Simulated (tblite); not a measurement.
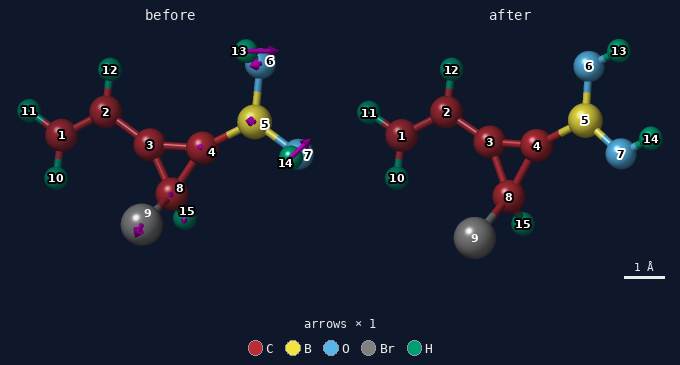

The structure of C5H6BBrO2 before (left) and after (right) a relaxation, at one scale. The purple arrows give the displacements, at their true length.

A ball-and-stick model, seen at a tilt.

Theory: tblite 0.8.0, GFN2-xTB geometry optimisation, gas phase. 

**Describe what moved and what it gained.**

After 89 geometry steps the energy has fallen by 219.8 kJ/mol. The largest move after the best rigid fit is that of H13, 0.84 Å. By element the largest moves are H 0.84 Å, O 0.50 Å, Br 0.44 Å, B 0.32 Å, C 0.16 Å. Some distances before and after: B5–O6 1.468 → 1.356 Å, C3–C4 1.436 → 1.328 Å, B5–O7 1.456 → 1.352 Å, C4–C8 1.402 → 1.491 Å. Bond angles that change, for instance: Br9–C8–H15 123.2° → 108.3°, B5–O6–H13 103.8° → 117.3°, B5–O7–H14 104.8° → 118.1°. Among other motions, torsion angles change about B5–O6 by about 90°, B5–O7 by about 90°.

Time and hardware: the GFN2-xTB geometry optimisation behind this (15 atoms in its input) needed 1.1 s of wall time on one thread of Arm Neoverse N1, with a peak memory of 0.18 GiB. The host was shared with other jobs.
